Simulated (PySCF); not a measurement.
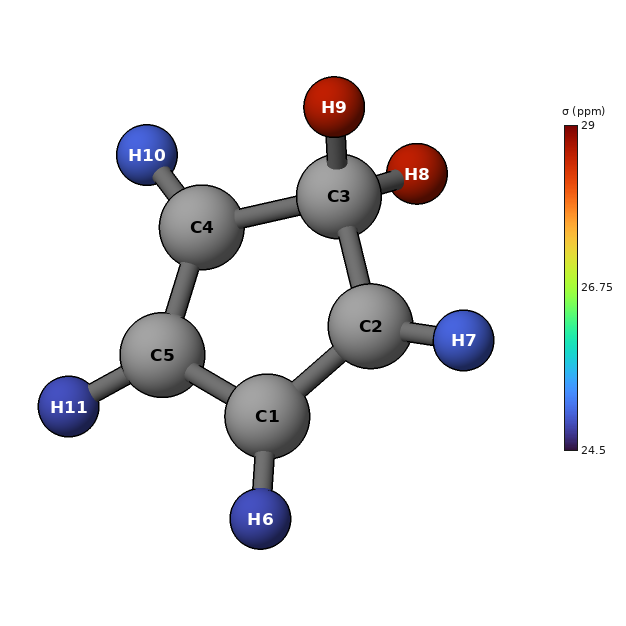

Atoms are coloured by their isotropic NMR shieldings (H only, the others grey). Computed geometry: GFN2-xTB optimisation. No frequency run is at hand to confirm it as a minimum. Level of theory: GIAO PBE0/pcSseg-1 NMR shielding, non-relativistic, gas phase (PySCF 2.14.0).

### Which H atom is the most shielded (lowest chemical shift)?

H8, H9 (28.63 ppm).

### Which H atom is the least shielded (highest chemical shift)?

H6, H11 (24.88 to 24.89 ppm).

### How wide is the range of H shifts?

3.75 ppm.

Give the isotropic NMR shieldings of the H atoms atom by atom.

```tsv
atom	σ (ppm)
H6	24.89
H7	25.00
H8	28.63
H9	28.63
H10	25.00
H11	24.88
```

Run time: the PBE0/pcSseg-1 NMR shielding run behind this (11 atoms in its input) took 6.9 s of wall time on one thread (processor not recorded).
